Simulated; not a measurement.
Ga$_{2}$As$_{3}$: single-point calculation

- system: Ga$_{2}$As$_{3}$ (10 atoms in the cell)
- method: DFT, PBE, plane waves, PAW, no spin polarisation (unnamed code)

The structure was made by swapping elements on the sites of another compound; it need not be a known phase.

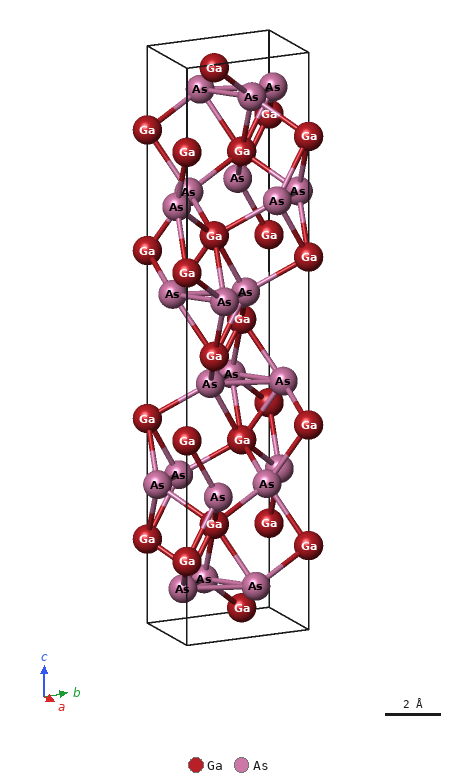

*The input geometry (ball-and-stick view of the cell 3 times as large as that of the calculation, set on its symmetry axes, seen slightly off an axis).*

### Input file
```yaml
crystal:
  lattice:
    - [3.0756177381, 1.775708729, 7.1101563146]
    - [-3.0756177381, 1.775708729, 7.1101563146]
    - [0.0, -3.551417458, 7.1101563146]
  atoms:
    - { symbol: Ga, position: [0.3544697494, 0.3544697494, 0.3544697494] }
    - { symbol: Ga, position: [0.1455302506, 0.1455302506, 0.1455302506] }
    - { symbol: Ga, position: [0.6455302506, 0.6455302506, 0.6455302506] }
    - { symbol: Ga, position: [0.8544697494, 0.8544697494, 0.8544697494] }
    - { symbol: As, position: [0.5077133841, 0.9922866159, 0.25] }
    - { symbol: As, position: [0.25, 0.5077133841, 0.9922866159] }
    - { symbol: As, position: [0.9922866159, 0.25, 0.5077133841] }
    - { symbol: As, position: [0.4922866159, 0.0077133841, 0.75] }
    - { symbol: As, position: [0.75, 0.4922866159, 0.0077133841] }
    - { symbol: As, position: [0.0077133841, 0.75, 0.4922866159] }
basis:
  ecutwfc: 420
kpoints:
  mp_grid: { grid: [6, 6, 6] }
hamiltonian:
  xc: pbe
  pseudopotentials: { kind: paw, source: jth }
scf:
  occupations: { method: gaussian, width: 0.1 }
  mixing: { algorithm: msr1, beta: 0.3, ndim: 16 }
output:
  forces: true
  eigenvalues: true
  stress: true
```

Launch command:
```bash
dft run input.yaml --threads 1 --pin off --max-ram 2560MiB --backend cpu --events-out ev --progress --plain --runs-dir out
```

### Output
```
Warning: basis.ecutwfc = 420 eV is below the records' recommended 3600 eV, and the density's cutoff is lower with it unless basis.ecutrho_ratio is high enough to keep the records' density cutoff: compare with a run at a higher cutoff
Warning: [file] the checks of this Ga dataset prove no rule for summing its radial tables, as where they were carried onto another mesh than they were made on, and Gregory's rule is taken, under which a leading mesh point left out moves its sums only by what lay on the interval it spanned. That does not make them correct, and they differ from Quantum ESPRESSO's on this file; a re-export a fraction of a mesh step off can move them. hamiltonian.pseudopotentials.radial_quadrature: simpson_from_first_knot sums it by `pw.x`'s rule; on a PAW file no value gives `pw.x`'s numbers. What more to know: hamiltonian.pseudopotentials.radial_quadrature, in the input reference
Warning: [file] the checks of this As dataset prove no rule for summing its radial tables, as where they were carried onto another mesh than they were made on, and Gregory's rule is taken, under which a leading mesh point left out moves its sums only by what lay on the interval it spanned. That does not make them correct, and they differ from Quantum ESPRESSO's on this file; a re-export a fraction of a mesh step off can move them. hamiltonian.pseudopotentials.radial_quadrature: simpson_from_first_knot sums it by `pw.x`'s rule; on a PAW file no value gives `pw.x`'s numbers. What more to know: hamiltonian.pseudopotentials.radial_quadrature, in the input reference
Engine: dft, x86_64-unknown-linux-gnu
Pseudopotentials: kind: paw
Pseudopotential: Ga, paw, valence charge 13, recommended cutoff 3600 eV (normal), Ga.paw
Pseudopotential: As, paw, valence charge 15, recommended cutoff 1350 eV (normal), As.paw
Functional definition: PBE
  parameter kappa = 0.804
  parameter beta = 0.06672455060314922
  exchange = pbe_x(kappa = kappa, mu = beta*pi^2/3)
  correlation = pbe_c(beta = beta)
Crystal: 10 atoms, lattice volume = 232.989 Å³
Basis set: ecut = 420 eV, 4595 PW (Γ), exchange–correlation on 108×108×108 points (8 copies of the dense FFT grid, shifted against one another)
Bands: 86, of which v1, the nominal top of the filled ones, is band 71 counted from 1 (70 counted from 0)
Symmetry: 12 space group operations
Space group: R-3c (ITA 167), of the structure as read, at distance tolerance 6.2e-5 Å
k-points: 32 of 216
Non-local potential: Ga, projectors of the file, l = 0: 2, l = 1: 2, l = 2: 2
Non-local potential: As, projectors of the file, l = 0: 2, l = 1: 2, l = 2: 2
PAW form: soft (Blöchl's): semilocal exchange-correlation on the pseudo side does not see the compensation charge
PAW one-centre angular grid: Ga, 590 points (default); XC on 64 Gauss nodes
PAW one-centre angular grid: As, 590 points (default); XC on 64 Gauss nodes
Initial density: superposition of atomic densities (chi_scale 0.1, normalization cell, long waves kept (reshape's long-wave potential 0.00 eV rms))
Initial wavefunctions: pseudopotential atomic-orbital guess
Functional: x = pbe(κ = 0.804, μ = 0.2195149727645171), c = pbe(β = 0.06672455060314922)
SCF iter   1: F=—  HF=-44248.804291 eV  |F-HF|=—  |Δ(HF+E_count)|=         —  Δρ=2.19e-2  dr2=1.34e0  ethr=3.10e-3  ⟨swp⟩=6.8  Hψ=12169  notcnv=0  defer=31
preconditioner: auto → LDOS  [metal: Δε(μ)=0.038 eV  Ē_g=13.677 eV  σ=0.100 eV  W_gap=0.21  n_scr=64 (ndim 16)  ℏωp=22.0 eV  f_vac=0.058  D(μ)=4.12/eV (n_scr^D=22)  β=0.3 kept]
SCF iter   2: F=—  HF=-44248.552896 eV  |F-HF|=—  |Δ(HF+E_count)|=   2.51e-1  Δρ=1.50e-2  dr2=6.29e-1  ethr=9.43e-4  ⟨swp⟩=2.0  Hψ=3344  notcnv=0  defer=255
SCF iter   3: F=—  HF=-44248.392452 eV  |F-HF|=—  |Δ(HF+E_count)|=   1.60e-1  Δρ=2.89e-3  dr2=1.54e-2  ethr=4.43e-4  ⟨swp⟩=2.0  Hψ=3356  notcnv=0  defer=255
SCF iter   4: F=—  HF=-44248.394522 eV  |F-HF|=—  |Δ(HF+E_count)|=   2.07e-3  Δρ=9.54e-4  dr2=1.01e-3  ethr=1.08e-5  ⟨swp⟩=2.0  Hψ=3805  notcnv=0  defer=255
SCF iter   5: F=—  HF=-44248.395584 eV  |F-HF|=—  |Δ(HF+E_count)|=   1.06e-3  Δρ=1.50e-4  dr2=3.71e-5  ethr=7.09e-7  ⟨swp⟩=2.0  Hψ=3165  notcnv=0  defer=255
SCF iter   6: F=—  HF=-44248.395707 eV  |F-HF|=—  |Δ(HF+E_count)|=   1.23e-4  Δρ=2.77e-5  dr2=2.21e-6  ethr=2.61e-8  ⟨swp⟩=2.0  Hψ=3427  notcnv=0  defer=261
SCF iter   7: F=—  HF=-44248.395707 eV  |F-HF|=—  |Δ(HF+E_count)|=   2.76e-7  Δρ=7.10e-6  dr2=1.69e-7  ethr=1.56e-9  ⟨swp⟩=2.0  Hψ=3812  notcnv=0  defer=261
SCF iter   8: F=-44248.395707 eV  HF=-44248.395707 eV  |F-HF|=3.62e-9  |Δ(HF+E_count)|=   1.24e-8  Δρ=1.56e-6  dr2=2.99e-9  ethr=7.04e-11  ⟨swp⟩=10.4  Hψ=11493  notcnv=0
SCF 1 converged in 8 iterations: F = -44248.395707 eV  dr2 = 2.99e-9
  greatest PAW one-centre occupation: 0.997 electrons in one spin orbital (limit 2), on the As atom at site 7 (counted from 0), in its partial waves of l = 2
```

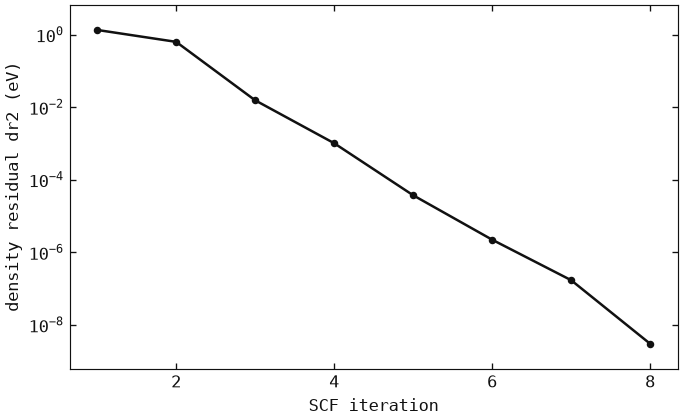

*Convergence of the self-consistent field: density residual dr2 against the SCF iteration.*

The residual falls at every step.

```
SCF converged after 8 iterations
Free energy (F): -44248.395707 eV
Harris-Foulkes:  -44248.395707 eV  (|F-HF|=3.62e-9)
Internal energy: -44248.374672 eV  (E = F + TS)
E sigma→0 (E₀):  -44248.385190 eV
Entropy (-TS):   -0.021035 eV (-2.103 meV/atom)
Fermi energy:    8.550076 eV
--- Per-component energies (eV) ---
  E_band       = -1750.795726
  E_kinetic    = 1164.274768
  E_local      = -22719.095875  (includes V_loc(G=0)·N_el)
  E_nonlocal   = 535.635437
  E_hartree    = 8827.227510
  E_xc         = -520.315282
  E_vxc        = -667.400239  (∫ρ·V_xc dr)
  E_paw        = -17888.775105  (= ΣΔE_a)
  E_vpaw       = 2281.339833  (= ΣTr[D̂ρ^β])
  E_aug_tail   = -0.002107  (compensation charges beyond the density's cutoff)
  E_ewald      = -13647.324019
  E_smearing   = -0.021035  (= −TS)
  E_closure    = -0.000000  (closes the sum)
  Σ components = -44248.395707   (vs F -44248.395707, Δ=0.00e0)
--- Forces (eV/Å), atoms counted from 1 ---
  atom   1  Ga     0.00000000     0.00000000     0.00520360
  atom   2  Ga     0.00000000    -0.00000000    -0.00520360
  atom   3  Ga    -0.00000000     0.00000000    -0.00520360
  atom   4  Ga    -0.00000000     0.00000000     0.00520360
  atom   5  As    -0.00226763     0.00000000     0.00000000
  atom   6  As     0.00113382    -0.00196383     0.00000000
  atom   7  As     0.00113382     0.00196383     0.00000000
  atom   8  As     0.00226763     0.00000000     0.00000000
  atom   9  As    -0.00113382     0.00196383    -0.00000000
  atom  10  As    -0.00113382    -0.00196383     0.00000000
  max |Σ_I F_I| component: 2.73e-17 eV/Å
--- Stress (GPa, compression-positive) ---
        0.085806       0.000000       0.000000
        0.000000       0.085806       0.000000
       -0.000000      -0.000000       0.089960
  P = ⅓ Tr σ = 0.0872 GPa (0.872 kbar)
--- Band table (eV; the first three rows and the last of 32) ---
  k-point 0: bands = ["-27.2265", "-27.2263", "-27.2167", "-27.2167", "-27.2166", "-27.2166", "-27.1896", "-27.1896", "-27.1895", "-27.1895", "-27.1784", "-27.1778", "-27.1533", "-27.1531", "-27.1437", "-27.1437", "-27.1436", "-27.1436", "-27.1096", "-27.1096", "-27.1090", "-27.1085", "-27.1085", "-27.1080", "-27.1017", "-27.1016", "-27.0932", "-27.0932", "-27.0932", "-27.0932", "-6.3924", "-6.3924", "-6.3578", "-6.3483", "-6.3483", "-6.3377", "-6.3377", "-6.3366", "-6.3290", "-6.3290", "-6.3020", "-6.3012", "-6.2972", "-6.2972", "-6.2941", "-6.2941", "-6.2856", "-6.2856", "-6.2789", "-6.2789", "-4.8706", "-3.7781", "-1.3376", "-1.3376", "-0.8618", "-0.8618", "0.5249", "1.5158", "3.1795", "3.1928", "4.2267", "4.2267", "5.0029", "5.0029", "5.9150", "6.1260", "6.9901", "7.4669", "7.4669", "7.9381", "7.9381", "9.6789", "10.4988", "10.4988", "10.5626", "10.7097", "10.7097", "11.5276", "11.5276", "12.2057", "12.2057", "12.6861", "13.2612", "13.7880", "14.4974", "14.6831"]
  k-point 1: bands = ["-27.2267", "-27.2265", "-27.2167", "-27.2167", "-27.2166", "-27.2166", "-27.1897", "-27.1896", "-27.1895", "-27.1894", "-27.1782", "-27.1777", "-27.1532", "-27.1531", "-27.1437", "-27.1437", "-27.1436", "-27.1436", "-27.1096", "-27.1095", "-27.1090", "-27.1086", "-27.1084", "-27.1080", "-27.1016", "-27.1016", "-27.0933", "-27.0933", "-27.0932", "-27.0932", "-6.3978", "-6.3897", "-6.3671", "-6.3528", "-6.3458", "-6.3396", "-6.3365", "-6.3296", "-6.3261", "-6.3256", "-6.3020", "-6.3019", "-6.2986", "-6.2985", "-6.2960", "-6.2947", "-6.2840", "-6.2830", "-6.2807", "-6.2778", "-4.7657", "-3.7621", "-1.5718", "-1.3739", "-1.0509", "-0.9936", "0.6751", "1.8575", "2.6060", "3.4812", "4.4865", "4.8902", "5.0234", "5.2899", "5.5620", "6.6493", "6.6993", "7.3491", "7.4737", "7.9796", "8.1624", "8.6429", "9.7989", "10.0632", "10.5366", "10.7977", "10.9495", "11.5774", "11.7358", "12.1543", "12.4939", "13.0936", "13.6760", "13.7629", "14.5206", "14.9081"]
  k-point 2: bands = ["-27.2270", "-27.2269", "-27.2168", "-27.2168", "-27.2166", "-27.2166", "-27.1897", "-27.1897", "-27.1893", "-27.1892", "-27.1779", "-27.1776", "-27.1531", "-27.1530", "-27.1437", "-27.1436", "-27.1436", "-27.1436", "-27.1096", "-27.1095", "-27.1090", "-27.1088", "-27.1082", "-27.1080", "-27.1015", "-27.1015", "-27.0935", "-27.0935", "-27.0933", "-27.0933", "-6.4032", "-6.3863", "-6.3804", "-6.3623", "-6.3435", "-6.3404", "-6.3309", "-6.3230", "-6.3218", "-6.3206", "-6.3045", "-6.3037", "-6.3014", "-6.3004", "-6.2980", "-6.2940", "-6.2838", "-6.2823", "-6.2790", "-6.2764", "-4.4750", "-3.8122", "-1.9000", "-1.4834", "-1.4151", "-1.2264", "1.0144", "1.9555", "2.6209", "4.1726", "4.6057", "4.8021", "5.3626", "5.8370", "6.2634", "6.5711", "6.9883", "7.2568", "7.2861", "7.5136", "7.8763", "8.5446", "9.3619", "9.4213", "9.9411", "10.2598", "10.9702", "11.2387", "11.9914", "12.3517", "13.2138", "13.4623", "13.5048", "14.3963", "14.5195", "14.7007"]
  k-point 31: bands = ["-27.2264", "-27.2264", "-27.2167", "-27.2167", "-27.2167", "-27.2167", "-27.1896", "-27.1896", "-27.1896", "-27.1896", "-27.1781", "-27.1781", "-27.1532", "-27.1532", "-27.1436", "-27.1436", "-27.1436", "-27.1436", "-27.1090", "-27.1090", "-27.1090", "-27.1090", "-27.1085", "-27.1085", "-27.1016", "-27.1016", "-27.0932", "-27.0932", "-27.0932", "-27.0932", "-6.3742", "-6.3742", "-6.3742", "-6.3742", "-6.3506", "-6.3506", "-6.3297", "-6.3297", "-6.3297", "-6.3297", "-6.2987", "-6.2987", "-6.2963", "-6.2963", "-6.2963", "-6.2963", "-6.2813", "-6.2813", "-6.2813", "-6.2813", "-4.4155", "-4.4155", "-1.1229", "-1.1229", "-1.1229", "-1.1229", "1.6651", "1.6651", "2.5965", "2.5965", "4.9235", "4.9235", "4.9235", "4.9235", "5.4224", "5.4224", "6.9260", "6.9260", "6.9260", "6.9260", "9.1541", "9.1541", "10.7653", "10.7654", "10.7654", "10.7654", "10.8240", "10.8240", "13.3534", "13.3534", "13.3534", "13.3534", "13.7724", "13.7724", "14.5580", "14.5580"]
```

### Results in brief

| quantity | value |
| --- | --- |
| outcome | converged |
| space group (tolerance 0.01 Å) | R-3c (167) |
| electrons treated | 142 |
| free energy | −44248.3957 eV |
| Fermi energy | 8.550 eV |
| gap on the k-point mesh | none (metallic) |
| pressure | 0.09 GPa |
| largest force (length of the vector) | 0.005 eV/Å |
| hardware | 1 thread of Intel Xeon (Granite Rapids), 192 GiB of memory available, shared host |
| wall time | 15 s |
| peak memory | 0.79 GiB |

### Notes

Settings chosen away from the usual ones: scf.mixing.algorithm set to msr1; scf.mixing.beta set to 0.3; scf.mixing.ndim set to 16; hamiltonian.pseudopotentials set to {"kind": "paw", "source": "jth"}. These settings are looser than, or depart from, a standard set-up, so the numbers are not reference values for this system. Notes on the run: the cutoff is below the recommended one.
